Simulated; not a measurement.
## Hg: single-point calculation

The run: single-point calculation of Hg (Im-3m, 1 atom in the cell). Method and program: DFT, r2SCAN, plane waves, PAW, spin-orbit coupling.

The structure was built on a prototype by a generator; it need not be a known phase. Figures and captions count atoms from 1; the log counts them from 0 in places.

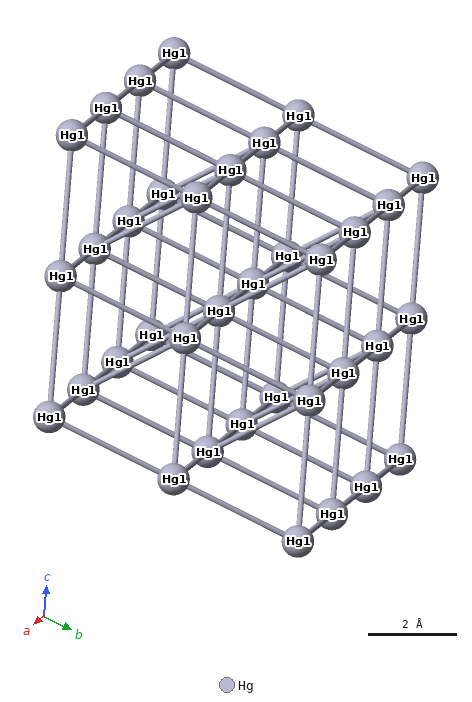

**Figure 1.** The structure (ball-and-stick view of the cell of the calculation, repeated 3 × 2 × 2, seen slightly off an axis; atoms are numbered from 1 in the order of the input).

**Input**
```yaml
crystal:
  lattice:
    - [-1.8836423844, 1.8836423844, 1.8836423844]
    - [1.8836423844, -1.8836423844, 1.8836423844]
    - [1.8836423844, 1.8836423844, -1.8836423844]
  atoms:
    - { symbol: Hg, position: [0.0, 0.0, 0.0] }
basis:
  ecutwfc: 500
  ecutrho_ratio: 4
kpoints:
  mp_grid: { grid: [10, 10, 10] }
hamiltonian:
  xc: r2scan
scf:
  occupations: { method: tetrahedron_uncorrected }
  initial_density: { chi_scale: 0.0 }
output:
  forces: true
  stress: true
  write_density: true
  write_potential: true
  elf: true
  volumetric_format: npy
magnetization:
  noncollinear: true
  spin_orbit: true
```

Command:
```bash
dft run input.yaml --threads 4 --pin off --max-ram 9216MiB --backend cpu --events-out ev --progress --plain --runs-dir out
```

**What the program printed**
```
Engine: dft, x86_64-unknown-linux-gnu
Pseudopotentials: kind: paw_fr
Pseudopotential: Hg, paw_fr, valence charge 20, recommended cutoff 500 eV (meta_gga), Hg.paw#standard-fr
Functional definition: r2SCAN
  parameter k0 = 0.174
  parameter k1 = 0.065
  parameter a1 = 4.9479
  exchange = r2scan_x(k0 = k0, k1 = k1, a1 = a1)
  correlation = r2scan_c
non-collinear run that drives no moment, with spin-orbit: no starting moment large enough to seed its density (crystal.atoms[].spin), no starting occupations that ask for one, no magnetisation constraint and no magnetic field, so the semilocal B_xc is pinned to zero
Crystal: 1 atoms, lattice volume = 26.733 Å³
Basis set: ecut = 500 eV, 675 PW (Γ), exchange–correlation on 96×96×96 points (64 copies of the dense FFT grid, shifted against one another)
Bands: 28, of which v1, the nominal top of the filled ones, is band 20 counted from 1 (19 counted from 0)
Symmetry: 48 space group operations + 48 with time reversal
Magnetic group: BNS 229.141 (UNI 1643), of the structure as read, at distance tolerance 3.0e-5 Å
k-points: 47 of 1000
Projection manifold: j_resolved (fully-relativistic pseudo-atomic orbitals)
Non-local potential: Hg, projectors of the file, l = 0: 3, l = 1: 4, l = 2: 4, l = 3: 2
PAW form: soft (Blöchl's): semilocal exchange-correlation on the pseudo side does not see the compensation charge
PAW frozen core: Hg, regenerated for the run's functional (the file was generated under x = pbe(κ = 0.804, μ = 0.2195149727645171), c = pbe(β = 0.06672455060314922))
PAW one-centre angular grid: Hg, 590 points (default); XC on 160 Gauss nodes
Initial density: superposition of atomic densities (chi_scale 0, normalization cell)
Initial wavefunctions: pseudopotential atomic-orbital guess
Functional: x = r2scan, c = r2scan; τ floored in thin density (d = 2e-4 eV/Å³)
iter 1 solved again at ethr=1.27e-4 eV; its pass at ethr=3.10e-3 eV (dr2=2.54e-2 eV) is discarded
SCF iter   1: F=—  HF=-13802.862854 eV  |F-HF|=—  |Δ(HF+E_count)|=         —  Δρ=1.09e-2  dr2=2.59e-2  dr2_τ=8.68e-4  dr2_m=0.00e0 (ungated)  ethr=1.27e-4  |M|=0.00e0 ∫|m|=0.00e0 μB  |m|>n=0.0e0 m-floor=0.0e0 τ_xc=0.0e0  β_m=0.30  ⟨swp⟩=2.3  Hψ=4148  notcnv=0
preconditioner: auto → Kerker (q_TF=auto, 2.599 Å⁻¹)  [metal: no gap  n_scr=12 (ndim 8)  ℏωp=24.9 eV  f_vac=0.000]
spin=Noncollinear: Kerker preconditioning applied to the charge; magnetization (m_x, m_y, m_z) channels mix plain (no charge-response kernel on spin).
SCF iter   2: F=—  HF=-13802.862363 eV  |F-HF|=—  |Δ(HF+E_count)|=   4.91e-4  Δρ=8.09e-3  dr2=1.45e-2  dr2_τ=1.43e-4  dr2_m=0.00e0 (ungated)  ethr=1.27e-4  |M|=0.00e0 ∫|m|=0.00e0 μB  |m|>n=0.0e0 m-floor=0.0e0 τ_xc=0.0e0  β_m=0.65  ⟨swp⟩=2.0  Hψ=838  notcnv=0
SCF iter   3: F=—  HF=-13802.862908 eV  |F-HF|=—  |Δ(HF+E_count)|=   5.45e-4  Δρ=1.61e-3  dr2=7.32e-4  dr2_τ=1.08e-5  dr2_m=0.00e0 (ungated)  ethr=7.23e-5  |M|=0.00e0 ∫|m|=0.00e0 μB  |m|>n=0.0e0 m-floor=0.0e0 τ_xc=0.0e0  β_m=0.82  ⟨swp⟩=2.3  Hψ=1061  notcnv=0
SCF iter   4: F=—  HF=-13802.863203 eV  |F-HF|=—  |Δ(HF+E_count)|=   2.95e-4  Δρ=6.75e-4  dr2=7.80e-5  dr2_τ=3.24e-6  dr2_m=0.00e0 (ungated)  ethr=3.66e-6  |M|=0.00e0 ∫|m|=0.00e0 μB  |m|>n=0.0e0 m-floor=0.0e0 τ_xc=0.0e0  β_m=0.84  ⟨swp⟩=2.3  Hψ=1145  notcnv=0
SCF iter   5: F=—  HF=-13802.863220 eV  |F-HF|=—  |Δ(HF+E_count)|=   1.66e-5  Δρ=1.37e-4  dr2=2.94e-6  dr2_τ=1.16e-7  dr2_m=0.00e0 (ungated)  ethr=3.90e-7  |M|=0.00e0 ∫|m|=0.00e0 μB  |m|>n=0.0e0 m-floor=0.0e0 τ_xc=0.0e0  β_m=0.92  ⟨swp⟩=2.7  Hψ=1202  notcnv=0
SCF iter   6: F=—  HF=-13802.863225 eV  |F-HF|=—  |Δ(HF+E_count)|=   5.35e-6  Δρ=3.30e-5  dr2=1.87e-7  dr2_τ=3.87e-9  dr2_m=0.00e0 (ungated)  ethr=1.47e-8  |M|=0.00e0 ∫|m|=0.00e0 μB  |m|>n=0.0e0 m-floor=0.0e0 τ_xc=0.0e0  β_m=0.96  ⟨swp⟩=3.0  Hψ=1299  notcnv=0
SCF iter   7: F=-13802.863225 eV  HF=-13802.863225 eV  |F-HF|=1.59e-8  |Δ(HF+E_count)|=   2.77e-7  Δρ=6.46e-6  dr2=6.79e-9  dr2_τ=1.09e-10  dr2_m=0.00e0 (ungated)  ethr=5.00e-10  |M|=0.00e0 ∫|m|=0.00e0 μB  |m|>n=0.0e0 m-floor=0.0e0 τ_xc=0.0e0  ⟨swp⟩=8.0  Hψ=3272  notcnv=0
SCF 1 converged in 7 iterations: F = -13802.863225 eV  dr2 = 6.79e-9
  greatest PAW one-centre occupation: 1.001 electrons in one spin orbital (limit 2), on the Hg atom at site 0 (counted from 0), in its partial waves of l = 0
```

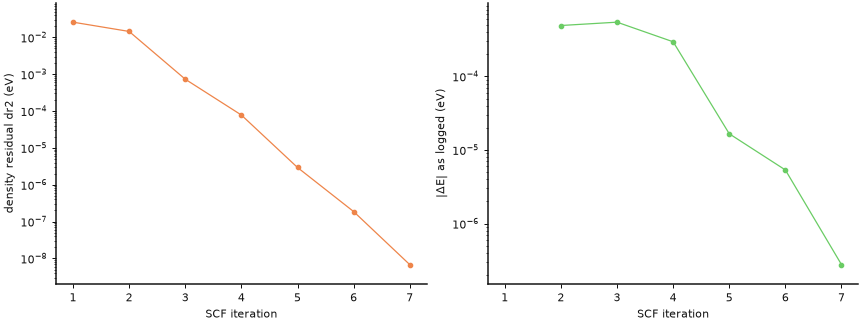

**Figure 2.** Convergence of the self-consistent field: density residual dr2 and size of the energy change against the SCF iteration. The residual falls at every step.

```
SCF converged after 7 iterations
Magnetization: |M| = 0.0000 μB,  M = (+0.0000, +0.0000, +0.0000) μB
Absolute magnetization: 0.0000 μB (∫|m|)
  site 0: m = (+0.0000, +0.0000, +0.0000) μB, |m| = 0.0000 μB  (R = 1.35 Å)
Free energy (F): -13802.863225 eV
Harris-Foulkes:  -13802.863225 eV  (|F-HF|=1.59e-8)
Internal energy: -13802.863225 eV  (E = F + TS)
E sigma→0 (E₀):  -13802.863225 eV
Fermi energy:    12.569859 eV
--- Per-component energies (eV) ---
  E_band       = -455.529219
  E_kinetic    = 605.959463
  E_local      = -2685.413038  (includes V_loc(G=0)·N_el)
  E_nonlocal   = 58.621885
  E_hartree    = 1145.841944
  E_xc         = -208.866238
  E_vxc        = -290.970422  (∫ρ·V_xc dr)
  E_paw        = -9936.801717  (= ΣΔE_a)
  E_vpaw       = -455.739185  (= ΣTr[D̂ρ^β])
  E_aug_tail   = 0.000358  (compensation charges beyond the density's cutoff)
  E_vtau       = 20.328221  (kinetic-family band-sum trace: ∫τ·v_τ [+ j·A + Jᵃ·Aᵃ] dr)
  E_ewald      = -2782.039304
  E_core_change = -0.166580  (= ΣΔE_core)
  E_smearing   = -0.000000  (= −TS)
  E_closure    = 0.000000  (closes the sum)
  Σ components = -13802.863225   (vs F -13802.863225, Δ=0.00e0)
--- Forces (eV/Å), atoms counted from 1 ---
  atom   1  Hg     0.00000000     0.00000000     0.00000000
  max |Σ_I F_I| component: 1.25e-30 eV/Å
--- Stress (GPa, compression-positive) ---
       -0.017791       0.000000       0.000000
        0.000000      -0.017791      -0.000000
       -0.000000       0.000000      -0.017791
  P = ⅓ Tr σ = -0.0178 GPa (-0.178 kbar)
--- Band table (eV; the first three rows and the last of 47) ---
  k-point 0: bands = ["-104.2821", "-104.2821", "-65.5706", "-65.5706", "-47.5142", "-47.5142", "-47.5142", "-47.5142", "4.1581", "4.1581", "4.3988", "4.3988", "4.3988", "4.3988", "5.9885", "5.9885", "6.5081", "6.5081", "6.5081", "6.5081", "24.9443", "24.9443", "27.2804", "27.2804", "27.2836", "27.2836", "27.2836", "27.2836"]
  k-point 1: bands = ["-104.2821", "-104.2821", "-65.5710", "-65.5710", "-47.5166", "-47.5166", "-47.5147", "-47.5147", "4.3488", "4.3488", "4.4045", "4.4045", "4.4824", "4.4824", "6.0226", "6.0226", "6.4715", "6.4715", "6.5325", "6.5325", "23.8243", "23.8243", "26.1142", "26.1142", "26.9422", "26.9422", "27.2941", "27.2941"]
  k-point 2: bands = ["-104.2819", "-104.2819", "-65.5720", "-65.5720", "-47.5229", "-47.5229", "-47.5161", "-47.5161", "4.3684", "4.3684", "4.4171", "4.4171", "5.1999", "5.1999", "6.1535", "6.1535", "6.4256", "6.4256", "6.6116", "6.6116", "20.7714", "20.7714", "24.1306", "24.1306", "25.3711", "25.3711", "26.8051", "26.8051"]
  k-point 46: bands = ["-104.2808", "-104.2808", "-65.5780", "-65.5780", "-47.5414", "-47.5414", "-47.5414", "-47.5414", "4.2978", "4.2978", "4.2978", "4.2978", "6.4346", "6.4346", "6.4346", "6.4346", "7.1962", "7.1962", "14.7913", "14.7913", "15.1210", "15.1210", "16.8955", "16.8955", "16.8955", "16.8955", "22.4802", "22.4802"]
```

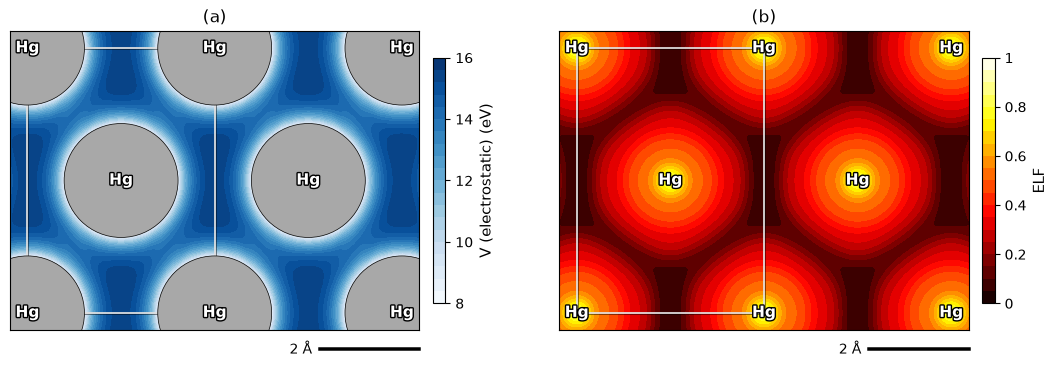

**Figure 3.** (a) electrostatic potential energy of an electron; (b) electron localisation function on the (101) plane of the conventional cell. Grey discs, where drawn, cover atomic cores. The section cuts through Hg sites. Hg–Hg (3.26 Å): the ELF is about 0.15 at the midpoint. The strong features right at Hg lie inside the PAW spheres (semicore, d or f shells) and say nothing about bonding. Outside the cores the potential energy rises away from the atoms and is highest about 2.0 Å from the nearest atoms; outside the discs it spans about 7 eV, and its zero is arbitrary. The fields are those of the smooth PAW valence density.

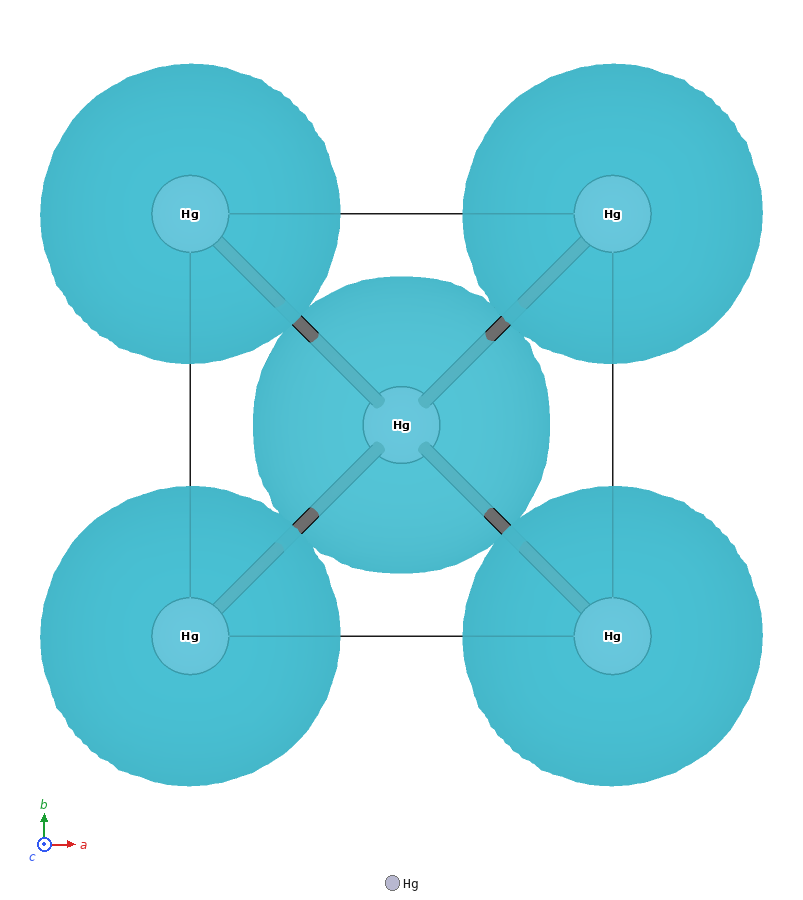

**Figure 4.** Isosurface of the valence electron density at 0.2 e/Å³ (cyan), seen along the c axis. Sticks mark near contacts. The outline is the cell set on symmetry axes. At this value the density breaks into separate islands; it holds about 90 % of the electrons treated as valence (semicore included). It is pinched off along the Hg–Hg (3.26 Å) contacts. On the grid the lowest density along these lines, outside the cores, is 0.14 e/Å³ (Hg–Hg, 3.26 Å).

**Summary**

| quantity | value |
| --- | --- |
| outcome | converged |
| space group (tolerance 0.01 Å) | Im-3m (229) |
| electrons treated | 20 |
| free energy | −13802.8632 eV |
| Fermi energy | 12.570 eV |
| net moment of the cell | 0.00 μB |
| integrated absolute moment | 0.00 μB |
| pressure | −0.02 GPa |
| largest force (length of the vector) | under 0.001 eV/Å |
| hardware | 4 threads of Intel Xeon @ 2.70GHz, 189 GiB of memory available, shared host |
| wall time | 3.5 s (CPU time 11 s) |
| peak memory | 0.5 GiB |

**Remarks**

Settings chosen away from the usual ones: scf.initial_density.chi_scale = 0.0, scf.occupations.width = null, scf.occupations.method = "tetrahedron_uncorrected".
